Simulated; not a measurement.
# The gap of NaScSe2 (I-III-VI2 or I-V-VI2 ordering, started on the rocksalt lattice) (I4_1/amd): a ladder of methods and an error budget

The study climbs from cheap functionals to G0W0 on NaScSe2 (I-III-VI2 or I-V-VI2 ordering, started on the rocksalt lattice) (I4_1/amd) and then asks what each convergence step is worth.

Method: density functionals, hybrids, G0W0, plane waves, PAW.

The structure was built from a prototype and need not be the compound's stable phase.

## 1. The structure

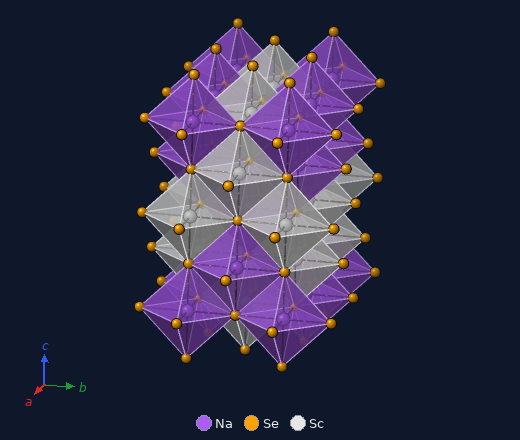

The cell as given, slightly off an axis (sodium purple, selenium orange, scandium white). 2×1×1 cells are drawn. This picture shows the conventional cell, with its axes. Some periodic images of atoms are drawn too.

Structure file:

```cif
data_structure
_symmetry_space_group_name_H-M 'P 1'
_symmetry_Int_Tables_number 1
_cell_length_a 7.2169
_cell_length_b 7.2169
_cell_length_c 7.2169
_cell_angle_alpha 131.810
_cell_angle_beta 131.810
_cell_angle_gamma 70.529
_cell_volume 204.61
loop_
_atom_site_label
_atom_site_type_symbol
_atom_site_fract_x
_atom_site_fract_y
_atom_site_fract_z
_atom_site_occupancy
Na1 Na 0.75000 0.25000 0.50000 1
Se2 Se 0.50000 0.00000 0.50000 1
Na3 Na 0.00000 0.00000 0.00000 1
Se4 Se 0.75000 0.75000 0.00000 1
Sc5 Sc 0.25000 0.75000 0.50000 1
Se6 Se 0.00000 0.50000 0.50000 1
Sc7 Sc 0.50000 0.50000 0.00000 1
Se8 Se 0.25000 0.25000 0.00000 1
```

The start is a generated structure, not a measured one. The default PAW set here is soft_2. Its files were made with PBE.

## 2. Relaxing the structure

Gaps follow bond lengths, so the structure is brought to rest first.

This step: DFT, PBE, plane waves, PAW.

input.yaml

```yaml
crystal:
  lattice:
    - [-2.9462985, 2.9462985, 5.892597]
    - [2.9462985, -2.9462985, 5.892597]
    - [2.9462985, 2.9462985, -5.892597]
  atoms:
    - { symbol: Na, position: [0.75, 0.25, 0.5] }
    - { symbol: Se, position: [0.5, 0.0, 0.5] }
    - { symbol: Na, position: [0.0, 0.0, 0.0] }
    - { symbol: Se, position: [0.75, 0.75, 0.0] }
    - { symbol: Sc, position: [0.25, 0.75, 0.5] }
    - { symbol: Se, position: [0.0, 0.5, 0.5] }
    - { symbol: Sc, position: [0.5, 0.5, 0.0] }
    - { symbol: Se, position: [0.25, 0.25, 0.0] }
kpoints:
  mp_grid: { grid: [6, 6, 6] }
hamiltonian:
  xc: pbe
scf:
  occupations: { method: fermi_dirac, width: 0.02 }
relax:
  f_tol: 0.01
  max_steps: 100
  cell: {}
```

Launch:

```console
$ dft run input.yaml --threads 4 --pin off --max-ram 17510MiB --backend cpu --events-out ev --progress --plain --runs-dir out
```

Numbers of over 12 decimals in the logs are rounded to 6 here.

The log of the run:

```text
Engine: dft, aarch64-unknown-linux-gnu
Pseudopotentials: kind: paw
Pseudopotential: Na, paw, valence charge 9, recommended cutoff 420 eV (normal), Na.paw
Pseudopotential: Se, paw, valence charge 16, recommended cutoff 420 eV (normal), Se.paw
Pseudopotential: Sc, paw, valence charge 11, recommended cutoff 420 eV (normal), Sc.paw
Functional definition: PBE
  parameter kappa = 0.804
  parameter beta = 0.066725
  exchange = pbe_x(kappa = kappa, mu = beta*pi^2/3)
  correlation = pbe_c(beta = beta)
Crystal: 8 atoms, lattice volume = 204.607 Å³
Basis set: ecut = 420 eV, 3931 PW (Γ), exchange–correlation on 100×100×100 points (8 copies of the dense FFT grid, shifted against one another)
Bands: 63, of which v1, the nominal top of the filled ones, is band 52 counted from 1 (51 counted from 0)
Symmetry: 16 space group operations
Space group: I41/amd (ITA 141), of the structure as read, at distance tolerance 5.9e-5 Å
k-points: 30 of 216
Non-local potential: Na, projectors of the file, l = 0: 3, l = 1: 2, l = 2: 1
Non-local potential: Se, projectors of the file, l = 0: 2, l = 1: 2, l = 2: 3, l = 3: 1
Non-local potential: Sc, projectors of the file, l = 0: 3, l = 1: 2, l = 2: 3, l = 3: 1
PAW form: soft (Blöchl's): semilocal exchange-correlation on the pseudo side does not see the compensation charge
PAW one-centre angular grid: Na, 110 points (default); XC on 64 Gauss nodes
PAW one-centre angular grid: Se, 590 points (default); XC on 64 Gauss nodes
PAW one-centre angular grid: Sc, 590 points (default); XC on 64 Gauss nodes
Initial density: superposition of atomic densities (neutral atoms: chi_scale 0, normalization atom), corrected by the library's trained network
Initial wavefunctions: pseudopotential atomic-orbital guess
Functional: x = pbe(κ = 0.804, μ = 0.219515), c = pbe(β = 0.066725)
SCF iter   1: F=—  HF=-29131.769131 eV  |F-HF|=—  |Δ(HF+E_count)|=         —  Δρ=1.18e-3  dr2=2.29e-3  ethr=1.77e-3  ⟨swp⟩=6.6  Hψ=6156  notcnv=0
preconditioner: auto → Resta (q_TF=auto, 2.437 Å⁻¹)  ε∞=6.1  [insulator: Δε(μ)=0.970 eV  Ē_g=6.491 eV  σ=0.020 eV  W_gap=1.00  n_scr=44 (ndim 8)  ℏωp=14.7 eV  f_vac=0.010  D(μ)=0.00/eV (n_scr^D=0)  ε∞_Penn≈6.1]
SCF iter   2: F=—  HF=-29131.770523 eV  |F-HF|=—  |Δ(HF+E_count)|=   1.39e-3  Δρ=6.75e-4  dr2=1.05e-3  ethr=2.20e-6  ⟨swp⟩=2.0  Hψ=3706  notcnv=0  defer=26
SCF iter   3: F=—  HF=-29131.770743 eV  |F-HF|=—  |Δ(HF+E_count)|=   2.20e-4  Δρ=1.40e-4  dr2=3.53e-5  ethr=1.01e-6  ⟨swp⟩=3.0  Hψ=3099  notcnv=0  defer=26
SCF iter   4: F=—  HF=-29131.770739 eV  |F-HF|=—  |Δ(HF+E_count)|=   4.02e-6  Δρ=6.82e-5  dr2=1.03e-5  ethr=3.39e-8  ⟨swp⟩=2.0  Hψ=3219  notcnv=0  defer=26
[...]
basis re-selected at this cell: Δ(F+E_penalty+E_count) = +1.513e-3 eV, ΔP = +0.002 GPa vs the last step (what re-selecting the basis moved, of the pressure what is left beyond the Pulay correction that the steps carried, after the strain that the cell walked since its last selection, with what the two solves' SCF thresholds leave and, on support functions, any second-order correction that the steps lacked; it is no measure of the basis error at this ecutwfc). The dense FFT grid was sized anew with the basis: this SCF ran on 48×48×48 points, the steps before it on 50×50×50, so part of this shift can come from that change (see relax.cell in the input reference). [rest of the remark cut]
SCF converged after 7 iterations
Free energy (F): -29132.820628 eV
Harris-Foulkes:  -29132.820628 eV  (|F-HF|=3.64e-12)
Internal energy: -29132.820628 eV  (E = F + TS)
E sigma→0 (E₀):  -29132.820628 eV
Fermi energy:    7.631993 eV
--- Per-component energies (eV) ---
  E_band       = -2267.452911
  E_kinetic    = 1242.030069
  E_local      = -13884.478924  (includes V_loc(G=0)·N_el)
  E_nonlocal   = -1995.171668
  E_hartree    = 6278.515589
  E_xc         = -709.007018
  E_vxc        = -758.540153  (∫ρ·V_xc dr)
  E_paw        = -10078.158648  (= ΣΔE_a)
  E_vpaw       = 571.679003  (= ΣTr[D̂ρ^β])
  E_aug_tail   = -0.002417  (compensation charges beyond the density's cutoff)
  E_ewald      = -9986.547610
  E_smearing   = -0.000000  (= −TS)
  E_closure    = -0.000000  (closes the sum)
  Σ components = -29132.820628   (vs F -29132.820628, Δ=0.00e0)
--- Forces (eV/Å), atoms counted from 1 ---
  atom   1  Na     0.00000000    -0.00000000     0.00000000
  atom   2  Se     0.00000000     0.00000000    -0.00020854
  atom   3  Na     0.00000000    -0.00000000     0.00000000
  atom   4  Se     0.00000000     0.00000000    -0.00020854
  atom   5  Sc     0.00000000     0.00000000     0.00000000
  atom   6  Se     0.00000000     0.00000000     0.00020854
  atom   7  Sc     0.00000000     0.00000000     0.00000000
  atom   8  Se     0.00000000    -0.00000000     0.00020854
  max |Σ_I F_I| component: 2.73e-18 eV/Å
--- Stress (GPa, compression-positive) ---
       -0.019466       0.000000      -0.000000
        0.000000      -0.019466      -0.000000
        0.000000       0.000000      -0.011639
  P = ⅓ Tr σ = -0.0169 GPa (-0.169 kbar)
--- Relaxed structure (5 steps of the walk, 5 accepted, 1 SCFs on fresh bases) ---
  F+E_penalty+E_count = -29132.82062756 eV   max|allowed force component| = 2.085e-4 eV/Å   (the final SCF, on the basis selected at the relaxed cell)
  cell:  # Å, volume = 183.2617 Å³
    - [-2.808926, 2.808926, 5.806723]
    - [2.808926, -2.808926, 5.806723]
    - [2.808926, 2.808926, -5.806723]
  atoms:
    - { symbol: Na, position: [0.75, 0.25, 0.5] }
    - { symbol: Se, position: [0.480491, -0.019509, 0.5] }
    - { symbol: Na, position: [1.0855642796655657e-18, 1.0855642796655652e-18, 0] }
    - { symbol: Se, position: [0.730491, 0.730491, 0] }
    - { symbol: Sc, position: [0.25, 0.75, 0.5] }
    - { symbol: Se, position: [0.019509, 0.519509, 0.5] }
    - { symbol: Sc, position: [0.500000, 0.500000, 0] }
    - { symbol: Se, position: [0.269509, 0.269509, 0] }
```

Run time: 37 s. Hardware: 4 threads of Arm Neoverse V1, shared host; peak memory 0.83 GiB; 2.2 min of CPU time.

The steps of the relaxation:

```tsv
step	energy less that of the first step (eV)	largest force component (eV/Å)	pressure (GPa)	volume (Å³)
1	0.0000	1.1492	-6.37	204.61
2	-1.0144	0.0299	-0.02	182.65
3	-1.0426	0.0569	-0.14	182.67
4	-1.0512	0.0193	0.13	182.81
5	-1.0514	0.0003	-0.02	183.26
6*	-1.0499	0.0002	-0.02	183.26
```

Relaxation steps marked * repeat the geometry before them on a plane-wave basis chosen anew for their cell, so energy and pressure can jump there.

Forces are held to the 16 operations that the run works with; a distortion that breaks them can't arise in this run.

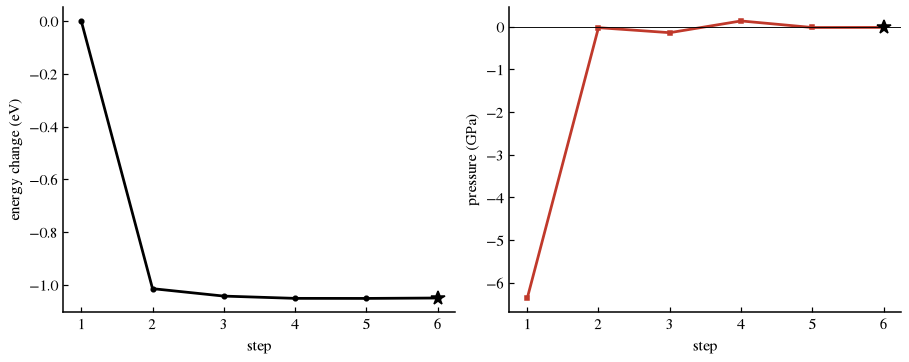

Energy and pressure along the relaxation. Stars mark steps on a basis chosen anew.

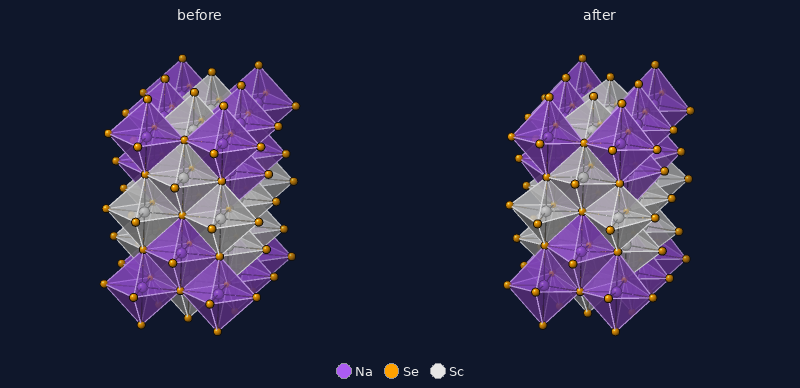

The structure before and after the relaxation, drawn at the same scale.

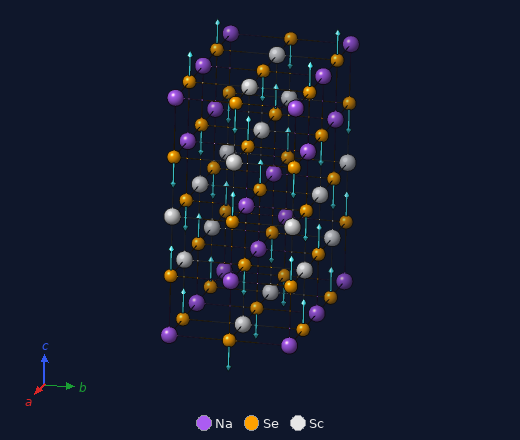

Displacements in the relaxation, exaggerated, measured against the changing cell; the longest in the cell stands for 0.23 Å. 2×1×1 conventional cells are drawn. Some periodic images of atoms are drawn too.

```tsv
conventional cell, symmetrised	before	after	change
a (Å)	5.893	5.618	-4.7 %
b (Å)	5.893	5.618	-4.7 %
c (Å)	11.785	11.613	-1.5 %
volume (Å³/atom)	25.58	22.91	-10.4 %
```

The atoms that moved most (Å, as changes of fractional coordinates times the final cell):

```tsv
atom	dx	dy	dz	length
Se4	0.000	0.000	-0.227	0.227
Se2	0.000	0.000	-0.227	0.227
Se6	0.000	0.000	0.227	0.227
Se8	0.000	0.000	0.227	0.227
```

## 3. PBE bands

Levels along a band path, at the cheap level, show where the edges lie and whether the meshes to come will hold them.

input.yaml

```yaml
crystal:
  lattice:
    - [-2.8089257967, 2.8089257967, 5.8067233058]
    - [2.8089257967, -2.8089257967, 5.8067233058]
    - [2.8089257967, 2.8089257967, -5.8067233058]
  atoms:
    - { symbol: Na, position: [0.75, 0.25, 0.5] }
    - { symbol: Se, position: [0.4804907752, -0.0195092248, 0.5] }
    - { symbol: Na, position: [0.0, 0.0, 0.0] }
    - { symbol: Se, position: [0.7304907752, 0.7304907752, 0.0] }
    - { symbol: Sc, position: [0.25, 0.75, 0.5] }
    - { symbol: Se, position: [0.0195092248, 0.5195092248, 0.5] }
    - { symbol: Sc, position: [0.5, 0.5, 0.0] }
    - { symbol: Se, position: [0.2695092248, 0.2695092248, 0.0] }
kpoints:
  mp_grid: { grid: [6, 6, 6] }
  band_path:
    path:
      - [[0.0, 0.0, 0.0], [0.0, 0.0, 0.5], [0.25, 0.25, 0.25], [0.0, 0.5, 0.0], [0.0, 0.0, 0.0], [0.5, 0.5, -0.5], [0.3125, 0.6875, -0.3125]]
      - [[-0.3125, 0.3125, 0.3125], [0.0, 0.0, 0.0]]
      - [[0.0, 0.0, 0.5], [-0.125, 0.125, 0.5]]
      - [[0.5, 0.5, -0.125], [0.5, 0.5, -0.5]]
    npoints: 10
hamiltonian:
  xc: pbe
scf:
  occupations: { method: fermi_dirac, width: 0.02 }
  n_extra_bands: 6
output:
  eigenvalues: true
  forces: true
  stress: true
  write_density: true
  write_potential: true
  elf: true
  volumetric_format: npy
```

The log of the run:

```text
[...]
Crystal: 8 atoms, lattice volume = 183.262 Å³
Basis set: ecut = 420 eV, 3579 PW (Γ), exchange–correlation on 96×96×96 points (8 copies of the dense FFT grid, shifted against one another)
Bands: 58, of which v1, the nominal top of the filled ones, is band 52 counted from 1 (51 counted from 0)
Symmetry: 16 space group operations
[...]
k-points: 30 of 216
[...]
SCF iter   1: F=—  HF=-29132.819637 eV  |F-HF|=—  |Δ(HF+E_count)|=         —  Δρ=1.14e-3  dr2=1.65e-3  ethr=1.77e-3  ⟨swp⟩=5.9  Hψ=5994  notcnv=0
[...]
SCF iter   6: F=-29132.820628 eV  HF=-29132.820628 eV  |F-HF|=9.23e-8  |Δ(HF+E_count)|=   4.95e-7  Δρ=5.83e-6  dr2=6.65e-8  ethr=9.62e-11  ⟨swp⟩=7.9  Hψ=11907  notcnv=0
SCF 1 converged in 6 iterations: F = -29132.820628 eV  dr2 = 6.65e-8
[...]
NSCF: frozen V_eff on 94 k-points
SCF converged after 6 iterations
Free energy (F): -29132.820628 eV
[...]
Internal energy: -29132.820628 eV  (E = F + TS)
E sigma→0 (E₀):  -29132.820628 eV
Fermi energy:    7.632052 eV
[...]
--- Forces (eV/Å), atoms counted from 1 ---
  atom   1  Na    -0.00000000    -0.00000000    -0.00000000
  atom   2  Se    -0.00000000    -0.00000000    -0.00016926
  atom   3  Na     0.00000000     0.00000000     0.00000000
  atom   4  Se    -0.00000000     0.00000000    -0.00016926
  atom   5  Sc     0.00000000     0.00000000    -0.00000000
  atom   6  Se     0.00000000     0.00000000     0.00016926
  atom   7  Sc    -0.00000000    -0.00000000     0.00000000
  atom   8  Se     0.00000000     0.00000000     0.00016926
  max |Σ_I F_I| component: 4.34e-19 eV/Å
--- Stress (GPa, compression-positive) ---
       -0.019349      -0.000000      -0.000000
       -0.000000      -0.019349       0.000000
       -0.000000      -0.000000      -0.011511
  P = ⅓ Tr σ = -0.0167 GPa (-0.167 kbar)
--- Band table (eV; the first three rows and the last of 30) ---
  k-point 0: bands = [... 48 lower, 6.0824, 7.0367, 7.0367, 7.0544, 8.2007, 9.0102, 9.0212, 9.0212, ... 2 higher]
  k-point 1: bands = [... 48 lower, 6.0496, 6.1414, 6.6631, 6.7945, 8.7113, 9.0190, 9.0467, 9.1913, ... 2 higher]
  k-point 2: bands = [... 48 lower, 5.5924, 6.0297, 6.4651, 6.5827, 9.1180, 9.3850, 9.3860, 9.4874, ... 2 higher]
  k-point 29: bands = [... 48 lower, 5.8505, 5.8505, 6.4057, 6.4057, 8.5881, 8.5881, 8.8764, 8.8764, ... 2 higher]
```

The job ended after 16 s (4 threads; peak memory 0.94 GiB; 53 s of CPU time).

Numbers from this step:

| Property | Result |
| --- | --- |
| pressure | -0.01674 GPa |
| filled bands | 52 |
| gap | 1.146 eV |
| valence top at | Γ |
| conduction bottom at | Γ |
| least direct gap | 1.146 eV |

The gap is direct, at Γ.

The electronic bands at the labelled points (eV, zero at the top of the highest nominally filled band):

```tsv
point	band 49	band 50	band 51	band 52	band 53	band 54	band 55	band 56
Γ	-0.97	-0.02	-0.02	0.00	1.15	1.96	1.97	1.97
X	-1.49	-1.49	-0.26	-0.26	2.30	2.30	2.65	2.65
P	-1.16	-1.16	-0.33	-0.33	2.39	2.39	2.48	2.48
N	-1.51	-1.03	-0.95	-0.51	1.82	2.15	2.30	2.33
Γ	-0.97	-0.02	-0.02	0.00	1.15	1.96	1.97	1.97
M	-1.20	-1.20	-0.65	-0.65	1.53	1.53	1.82	1.82
S	-1.08	-0.98	-0.95	-0.93	1.55	2.10	2.27	2.42
jump to S0	-1.08	-0.98	-0.95	-0.93	1.55	2.10	2.27	2.42
Γ	-0.97	-0.02	-0.02	0.00	1.15	1.96	1.97	1.97
jump to X	-1.49	-1.49	-0.26	-0.26	2.30	2.30	2.65	2.65
R	-1.44	-1.44	-0.39	-0.39	2.14	2.14	2.54	2.54
jump to G	-1.44	-1.44	-0.39	-0.39	2.14	2.14	2.54	2.54
M	-1.20	-1.20	-0.65	-0.65	1.53	1.53	1.82	1.82
```

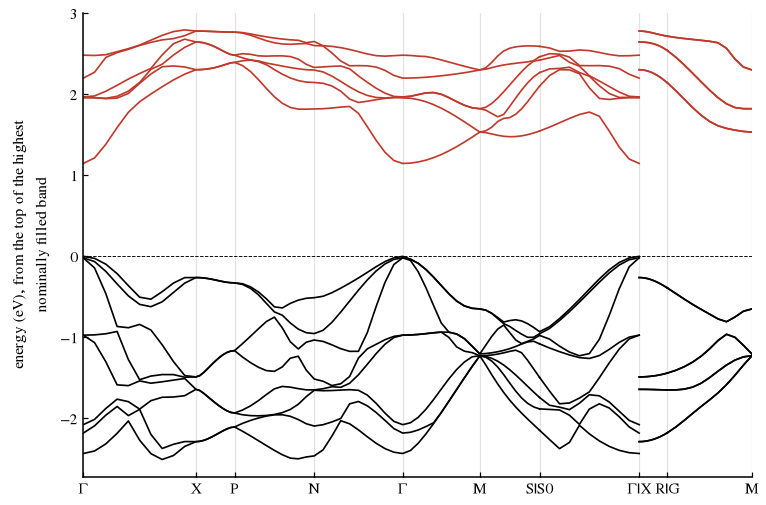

Electronic bands along the path; lines of filled and empty bands in two colours.

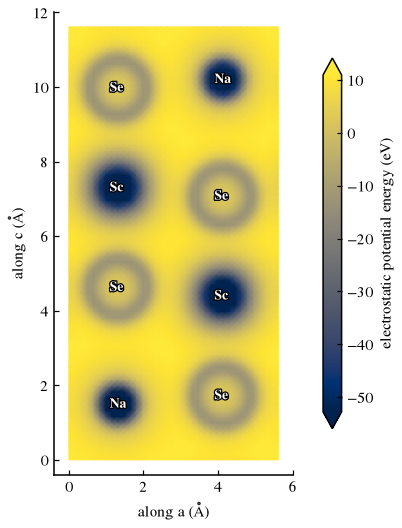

Electrostatic potential energy in the ac plane of the conventional cell at fractional y = 0.000, with atoms of Na and Se and Sc within 0.2 Å of it. With pseudopotentials it is smooth inside the atoms' cores, unlike the true potential. The map starts off the cell's origin, so that atoms lie inside it.

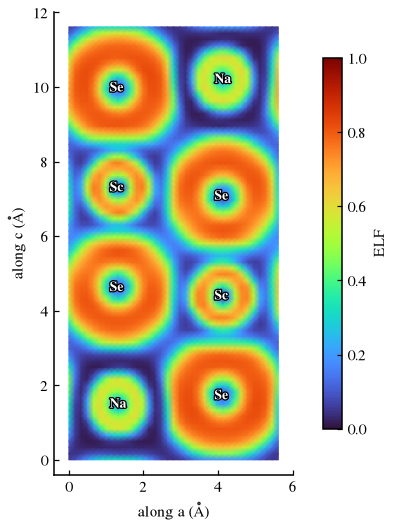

ELF in the ac plane of the conventional cell at fractional y = 0.000, with atoms of Na and Se and Sc within 0.2 Å of it. It is the smooth field of the valence electrons, not physical close to the nuclei. The map starts off the cell's origin, so that atoms lie inside it.

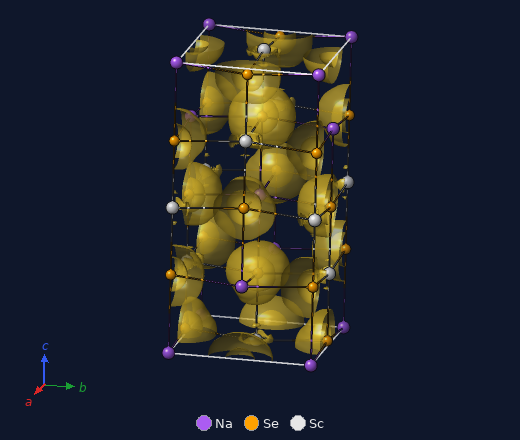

Surface of ELF = 0.74.

## 4. PBE+SOC

The many-body steps leave out spin-orbit coupling, so its effect is taken from a two-component run, with twice the bands.

This step: DFT, PBE with spin-orbit coupling, plane waves, PAW.

input.yaml, the sections that differ from step 3:

```yaml
kpoints:
  mp_grid: { grid: [6, 6, 6] }
  band_path:
    path:
      - [0.0, 0.0, 0.0]
      - [0.0, 0.0, 0.5]
      - [0.25, 0.25, 0.25]
      - [0.0, 0.5, 0.0]
      - [0.5, 0.5, -0.5]
      - [0.3125, 0.6875, -0.3125]
      - [-0.3125, 0.3125, 0.3125]
      - [-0.125, 0.125, 0.5]
    npoints: 1
scf:
  occupations: { method: fermi_dirac, width: 0.02 }
  n_extra_bands: 12
magnetization:
  noncollinear: true
  spin_orbit: true
# crystal, hamiltonian, output: as in step 3
```

The log of the run:

```text
[...]
non-collinear run that drives no moment, with spin-orbit: no starting moment large enough to seed its density (crystal.atoms[].spin), no starting occupations that ask for one, no magnetisation constraint and no magnetic field, so the semilocal B_xc is pinned to zero
Crystal: 8 atoms, lattice volume = 183.262 Å³
[...]
k-point 0: bands = [... 100 lower, 7.1710, 7.1710, 7.1865, 7.1865, 8.2018, 8.2018, 9.0085, 9.0085, ... 8 higher]
  k-point 1: bands = [... 100 lower, 6.6263, 6.6263, 6.8672, 6.8672, 8.7126, 8.7126, 9.0164, 9.0164, ... 8 higher]
  k-point 2: bands = [... 100 lower, 6.4750, 6.4750, 6.5984, 6.5984, 9.1194, 9.1194, 9.3851, 9.3851, ... 8 higher]
  k-point 29: bands = [... 100 lower, 6.4226, 6.4226, 6.4226, 6.4226, 8.5893, 8.5893, 8.5893, 8.5893, ... 8 higher]
[key lines of the parts left out:]
SCF converged after 10 iterations
Magnetization: |M| = 0.0000 μB,  M = (+0.0000, +0.0000, +0.0000) μB
Free energy (F): -29133.625489 eV
Fermi energy:    7.696406 eV
P = ⅓ Tr σ = -0.0098 GPa (-0.098 kbar)
```

The job ended after 83 s (4 threads; peak memory 2.1 GiB; 5.4 min of CPU time).

This step gave:

```
pressure             : -0.009766 GPa
gap                  : 1.015 eV
valence top at       : Γ
conduction bottom at : Γ
least direct gap     : 1.015 eV
```

The gap stands −0.13 eV against PBE.

(Part 1 of 2 ends here.)

[Paths, hosts, dates, memory and timing lines, banners, echoed tables and standing remarks are left out of the program output.]

[Logs are printed without paths, hosts, clocks, repeated set-up lines and the standing remarks that a program may print on its own settings, such as how far it seeks lower states.]

[Runs of the session that timed out or met a known fault of the program may be left out.]

[Cells called generated may have been cut or substituted from an entry of the Crystallography Open Database or the Materials Project.]

[Hosts, paths, dates, database ids (printed as entryN), source tags and the programs' standing remarks are cut or masked in the printed files.]
